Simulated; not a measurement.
## Binding across the interface in twisted 2H-MoTe2/1T-TiSe2 bilayer, 21.79° (42 atoms)

How much energy holds the two parts of twisted 2H-MoTe2/1T-TiSe2 bilayer, 21.79° (42 atoms) together, how does it fall off with distance, and how much does it hang on the functional?

Main program and level: unnamed code; Kohn-Sham DFT, PBE+D3(BJ), PAW (set soft_2, large core), plane waves.

## Step 1: The starting structure

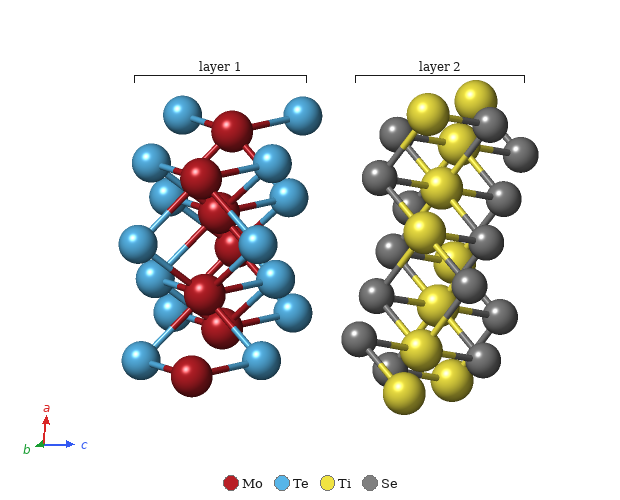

Start, viewed from the side, with the c axis across the page; molybdenum red, tellurium blue, titanium yellow, selenium grey. Some periodic images of atoms are drawn too.

The cell holds 42 atoms: 7 Mo, 14 Te, 7 Ti and 14 Se. Cell: a = 9.339 Å, b = 9.339 Å, c = 26.040 Å, α = 90.0°, β = 90.0°, γ = 120.0°. It derives from Te2Mo and TiSe2. 2H-MoTe2 (a = 3.52 Å) under 1T-TiSe2 (a = 3.54 Å), bilayer, commensurate cell of 7 unit cells a layer, twist 21.79 deg, both strained to the mean lattice constant; facing planes 3.34 Å apart; 16 Å of vacuum; layers as built, displaced by a Gaussian of 0.01 Å. Regions: layer 1, 21 atoms (7 Mo and 14 Te); layer 2, 21 atoms (7 Ti and 14 Se). Vacuum lies along c.

Limits known from the start: The main run has no spin polarisation, so moments on Ti can't form in it, and no Hubbard term. The levels lack spin–orbit coupling, which is large for the heavy elements here.

## Step 2: Single point at the start

A single point comes first, to see the forces before anything moves.

input.yaml

```yaml
crystal:
  lattice:
    - [9.3395, 0.0, 0.0]
    - [-4.66975, 8.08824, 0.0]
    - [0.0, 0.0, 26.04]
  atoms:
    - { symbol: Mo, position: [0.19184, 0.23856, 0.37627] }
    - { symbol: Te, position: [0.23984, 0.0484, 0.44597] }
    - { symbol: Te, position: [0.23944, 0.04814, 0.30784] }
    - { symbol: Mo, position: [0.33282, 0.66684, 0.37609] }
    - { symbol: Te, position: [0.38055, 0.47572, 0.44586] }
    - { symbol: Te, position: [0.38028, 0.47656, 0.30719] }
    - { symbol: Mo, position: [0.47718, 0.09773, 0.37611] }
    - { symbol: Te, position: [0.52533, 0.90806, 0.44535] }
    - { symbol: Te, position: [0.52339, 0.90698, 0.30718] }
    - { symbol: Mo, position: [0.6192, 0.52323, 0.37661] }
    - { symbol: Te, position: [0.66632, 0.33442, 0.44538] }
    - { symbol: Te, position: [0.66592, 0.33439, 0.30699] }
    - { symbol: Mo, position: [0.76192, 0.95165, 0.37569] }
    - { symbol: Te, position: [0.80819, 0.7614, 0.44594] }
    - { symbol: Te, position: [0.80796, 0.76186, 0.30667] }
    - { symbol: Mo, position: [0.90441, 0.37933, 0.37596] }
    - { symbol: Te, position: [0.95247, 0.18865, 0.4455] }
    - { symbol: Te, position: [0.9528, 0.19105, 0.30716] }
    - { symbol: Mo, position: [0.04707, 0.80867, 0.37672] }
    - { symbol: Te, position: [0.09563, 0.6193, 0.4453] }
    - { symbol: Te, position: [0.09302, 0.61736, 0.30662] }
    - { symbol: Ti, position: [0.14046, 0.71263, 0.63336] }
    - { symbol: Se, position: [0.38152, 0.90564, 0.69286] }
    - { symbol: Se, position: [0.33197, 0.66523, 0.57402] }
    - { symbol: Ti, position: [0.99951, 0.99965, 0.63334] }
    - { symbol: Se, position: [0.23746, 0.19105, 0.69258] }
    - { symbol: Se, position: [0.19042, 0.95292, 0.57371] }
    - { symbol: Ti, position: [0.28734, 0.42805, 0.63299] }
    - { symbol: Se, position: [0.52331, 0.61695, 0.69234] }
    - { symbol: Se, position: [0.47863, 0.38337, 0.57371] }
    - { symbol: Ti, position: [0.56907, 0.85682, 0.63347] }
    - { symbol: Se, position: [0.81163, 0.04944, 0.69276] }
    - { symbol: Se, position: [0.76175, 0.80843, 0.57354] }
    - { symbol: Ti, position: [0.4284, 0.14223, 0.63245] }
    - { symbol: Se, position: [0.66622, 0.33268, 0.69276] }
    - { symbol: Se, position: [0.61969, 0.09548, 0.57354] }
    - { symbol: Ti, position: [0.71531, 0.56996, 0.63308] }
    - { symbol: Se, position: [0.95208, 0.76021, 0.69292] }
    - { symbol: Se, position: [0.9037, 0.52366, 0.57409] }
    - { symbol: Ti, position: [0.85852, 0.28868, 0.63371] }
    - { symbol: Se, position: [0.09493, 0.47442, 0.6927] }
    - { symbol: Se, position: [0.04763, 0.24019, 0.57409] }
kpoints:
  mp_grid: { grid: [3, 3, 1] }
hamiltonian:
  xc: pbe
  dispersion: d3bj
  pseudopotentials: { kind: paw, core: large }
scf:
  occupations: { method: fermi_dirac, width: 0.05 }
output:
  forces: true
```

The run is started by

```
$ dft run input.yaml --threads 8 --pin off --max-ram 31232MiB --backend cpu --events-out ev --progress --plain --runs-dir out
```

Numbers of over 12 decimals in the logs are rounded to 6 here.

Log:

```text
[...]
Pseudopotentials: kind: paw
Pseudopotential: Mo, paw, valence charge 14, recommended cutoff 420 eV (normal), Mo.paw
Pseudopotential: Te, paw, valence charge 6, recommended cutoff 420 eV (normal), Te.paw#standard-large-core
Pseudopotential: Ti, paw, valence charge 12, recommended cutoff 420 eV (normal), Ti.paw
Pseudopotential: Se, paw, valence charge 6, recommended cutoff 420 eV (normal), Se.paw#standard-large-core
[... 5 lines on functional and potentials left out ...]
Crystal: 42 atoms, lattice volume = 1967.065 Å³
Basis set: ecut = 420 eV, 38463 PW (Γ), exchange–correlation on 128×128×360 points (8 copies of the dense FFT grid, shifted against one another)
Bands: 217, of which v1, the nominal top of the filled ones, is band 175 counted from 1 (174 counted from 0)
Symmetry: 1 space group operations
Space group: P1 (ITA 1), of the structure as read, at distance tolerance 1.3e-4 Å
k-points: 5 of 9 (time reversal used)
[... 9 lines on functional and potentials left out ...]
Initial density: superposition of atomic densities (neutral atoms: chi_scale 0, normalization atom)
Initial wavefunctions: pseudopotential atomic-orbital guess
[...]
SCF iter   1: F=—  HF=-157570.348545 eV  |F-HF|=—  |Δ(HF+E_count)|=         —  Δρ=3.60e-2  dr2=1.10e2  ethr=3.10e-3  ⟨swp⟩=7.4  Hψ=5270  notcnv=0  defer=27
preconditioner: auto → LDOS  [metal: Δε(μ)=0.042 eV  Ē_g=6.647 eV  σ=0.050 eV  W_gap=0.21  n_scr=250 (ndim 8)  ℏωp=12.9 eV  f_vac=0.464  D(μ)=27.49/eV (n_scr^D=138)  β→1.0]
SCF iter   2: F=—  HF=-157564.472398 eV  |F-HF|=—  |Δ(HF+E_count)|=    5.88e0  Δρ=2.65e-2  dr2=1.56e1  ethr=3.10e-3  ⟨swp⟩=4.0  Hψ=2796  notcnv=0  defer=52
SCF iter   3: F=—  HF=-157562.186007 eV  |F-HF|=—  |Δ(HF+E_count)|=    2.29e0  Δρ=1.06e-2  dr2=1.02e1  ethr=3.10e-3  ⟨swp⟩=4.0  Hψ=2689  notcnv=0  defer=9
automatic band count: iteration 3 solves 209 bands in place of 217: the levels show a gap, and the empty bands left out lie too high to hold charge; the band table lists the bands solved (type scf.n_extra_bands for more)
SCF iter   4: F=—  HF=-157561.891140 eV  |F-HF|=—  |Δ(HF+E_count)|=   2.95e-1  Δρ=6.49e-3  dr2=8.65e0  ethr=2.91e-3  ⟨swp⟩=4.6  Hψ=3078  notcnv=0  defer=1
SCF iter   5: F=—  HF=-157560.981208 eV  |F-HF|=—  |Δ(HF+E_count)|=   9.10e-1  Δρ=2.71e-3  dr2=4.12e-1  ethr=2.47e-3  ⟨swp⟩=5.2  Hψ=1958  notcnv=0  defer=1
SCF iter   6: F=—  HF=-157561.280906 eV  |F-HF|=—  |Δ(HF+E_count)|=   3.00e-1  Δρ=6.51e-3  dr2=3.07e0  ethr=1.18e-4  ⟨swp⟩=4.0  Hψ=2557  notcnv=0  defer=15
SCF iter   7: F=—  HF=-157560.980743 eV  |F-HF|=—  |Δ(HF+E_count)|=   3.00e-1  Δρ=1.49e-3  dr2=5.79e-1  ethr=1.18e-4  ⟨swp⟩=6.2  Hψ=2923  notcnv=0  defer=62
automatic band count: iteration 7 solves 217 bands in place of 209: the levels no longer show a gap clear of their residuals, so the SCF keeps every band
SCF iter   8: F=—  HF=-157560.954877 eV  |F-HF|=—  |Δ(HF+E_count)|=   2.59e-2  Δρ=2.94e-4  dr2=2.89e-3  ethr=1.18e-4  ⟨swp⟩=1.8  Hψ=1278  notcnv=0  defer=55
SCF iter   9: F=—  HF=-157560.954817 eV  |F-HF|=—  |Δ(HF+E_count)|=   6.06e-5  Δρ=1.64e-4  dr2=4.20e-3  ethr=8.26e-7  ⟨swp⟩=4.2  Hψ=2416  notcnv=0  defer=55
[...]
SCF iter  15: F=—  HF=-157560.955370 eV  |F-HF|=—  |Δ(HF+E_count)|=   4.15e-7  Δρ=2.33e-6  dr2=2.51e-7  ethr=5.18e-10  ⟨swp⟩=1.8  Hψ=1246  notcnv=0  defer=55
SCF iter  16: F=-157560.955370 eV  HF=-157560.955370 eV  |F-HF|=8.60e-8  |Δ(HF+E_count)|=   3.01e-7  Δρ=1.26e-6  dr2=5.67e-8  ethr=2.86e-11  ⟨swp⟩=6.0  Hψ=4021  notcnv=0
SCF 1 converged in 16 iterations: F = -157560.955370 eV  dr2 = 5.67e-8
[...]
SCF converged after 16 iterations
Free energy (F): -157560.955370 eV
Harris-Foulkes:  -157560.955370 eV  (|F-HF|=8.60e-8)
Internal energy: -157560.875846 eV  (E = F + TS)
E sigma→0 (E₀):  -157560.915608 eV
Entropy (-TS):   -0.079524 eV (-1.893 meV/atom)
Fermi energy:    1.954724 eV
--- Per-component energies (eV) ---
[...]
Σ components = -157560.955370   (vs F -157560.955370, Δ=0.00e0)
--- Forces (eV/Å), atoms counted from 1 ---
  atom   1  Mo    -0.15389643    -0.04572024     0.16344805
  atom   2  Te    -0.08291997     0.03386291    -0.17111578
  atom   3  Te    -0.13220533    -0.10050943    -0.24929445
  atom   4  Mo     0.02670539     0.07148552     0.06234101
[...]
atom  42  Se     0.11878643    -0.05661022     0.19406054
  max |Σ_I F_I| component: 8.79e-5 eV/Å
```

It took 1.9 min on 8 threads of Arm Neoverse N1, shared host; peak memory 8.3 GiB; 15 min of CPU time.

The program notes that potentials were chosen by core size.

The r.m.s. force at the start is 0.12 eV/Å.

## Step 3: Relaxation

The atoms are relaxed in the fixed cell, aiming at the force tolerance of the input.

input.yaml

```yaml
crystal:
  lattice:
    - [9.3395, 0.0, 0.0]
    - [-4.66975, 8.08824, 0.0]
    - [0.0, 0.0, 26.04]
  atoms:
    [... the 42 atom lines of step 2 ...]
kpoints:
  mp_grid: { grid: [3, 3, 1] }
hamiltonian:
  xc: pbe
  dispersion: d3bj
  pseudopotentials: { kind: paw, core: large }
scf:
  occupations: { method: fermi_dirac, width: 0.05 }
output:
  forces: true
relax:
  f_tol: 0.05
  max_steps: 120
```

Log:

```text
[...]
Crystal: 42 atoms, lattice volume = 1967.065 Å³
Basis set: ecut = 420 eV, 38463 PW (Γ), exchange–correlation on 128×128×360 points (8 copies of the dense FFT grid, shifted against one another)
Bands: 217, of which v1, the nominal top of the filled ones, is band 175 counted from 1 (174 counted from 0)
Symmetry: 1 space group operations
[...]
k-points: 5 of 9 (time reversal used)
[...]
SCF iter   1: F=—  HF=-157570.348549 eV  |F-HF|=—  |Δ(HF+E_count)|=         —  Δρ=3.60e-2  dr2=1.10e2  ethr=3.10e-3  ⟨swp⟩=7.4  Hψ=5270  notcnv=0  defer=27
[...]
SCF iter  11: F=—  HF=-157560.955368 eV  |F-HF|=—  |Δ(HF+E_count)|=   1.80e-5  Δρ=4.96e-5  dr2=1.57e-4  ethr=1.16e-7  ⟨swp⟩=2.0  Hψ=1346  notcnv=0  defer=55
SCF iter  12: F=-157560.955351 eV  HF=-157560.955365 eV  |F-HF|=1.36e-5  |Δ(HF+E_count)|=   3.41e-6  Δρ=2.47e-5  dr2=2.37e-5  ethr=1.79e-8  ⟨swp⟩=3.8  Hψ=4147  notcnv=0
SCF 1 converged in 12 iterations: F = -157560.955351 eV  dr2 = 2.37e-5
[...]
relax step   1: F+E_penalty+E_count = -157560.95535108 eV  Δ(F+E_penalty+E_count) = +0.000e0 eV  max|allowed force component| = 3.872e-1 eV/Å  Δτ_max = 0.0000 Å  (12 SCF iters, dr2 threshold 6.25e-5 eV, accepted)
[...]
relax step   2: F+E_penalty+E_count = -157560.75915779 eV  Δ(F+E_penalty+E_count) = +1.962e-1 eV  max|allowed force component| = 7.719e-1 eV/Å  Δτ_max = 0.1678 Å  (10 SCF iters, dr2 threshold 9.37e-6 eV, rejected (line search))
[...]
relax step   3: F+E_penalty+E_count = -157561.03274403 eV  Δ(F+E_penalty+E_count) = -7.739e-2 eV  max|allowed force component| = 2.674e-2 eV/Å  Δτ_max = 0.0483 Å  (14 SCF iters, accepted)
SCF converged after 14 iterations
Free energy (F): -157561.032744 eV
[...]
Internal energy: -157560.953903 eV  (E = F + TS)
E sigma→0 (E₀):  -157560.993323 eV
Entropy (-TS):   -0.078841 eV (-1.877 meV/atom)
Fermi energy:    1.959272 eV
[...]
Σ components = -157561.032744   (vs F -157561.032744, Δ=0.00e0)
--- Forces (eV/Å), atoms counted from 1 ---
  atom   1  Mo    -0.00161640     0.00128191     0.00370205
  atom   2  Te     0.00135942     0.00069488    -0.00303888
  atom   3  Te     0.00011824     0.00127979     0.00340450
  atom   4  Mo     0.00007077    -0.00095724    -0.02674398
[...]
atom  42  Se     0.00379060     0.00180470    -0.00029696
  max |Σ_I F_I| component: 3.25e-5 eV/Å
--- Relaxed structure (3 steps of the walk, 2 accepted, 0 SCFs on fresh bases) ---
  F+E_penalty+E_count = -157561.03274403 eV   max|allowed force component| = 2.674e-2 eV/Å
  atoms:
    - { symbol: Mo, position: [0.190291, 0.239931, 0.376662] }
    - { symbol: Te, position: [0.239190, 0.050243, 0.445564] }
    - { symbol: Te, position: [0.239186, 0.049071, 0.307553] }
    - { symbol: Mo, position: [0.333300, 0.666921, 0.376665] }
[...]
- { symbol: Se, position: [0.050027, 0.239134, 0.574332] }
```

Run time: 4.4 min. Hardware: 8 threads; peak memory 8.4 GiB; 35 min of CPU time.

The relaxation converged after 3 steps, 0.0774 eV below its start, with a largest force component of 0.027 eV/Å.

[end of part 1 of 3]

[Logs are printed without paths, hosts, clocks, repeated set-up lines and the standing remarks that a program may print on its own settings, such as how far it seeks lower states.]

[Hosts, paths, dates, database ids (printed as entryN), source tags and the programs' standing remarks are cut or masked in the printed files.]
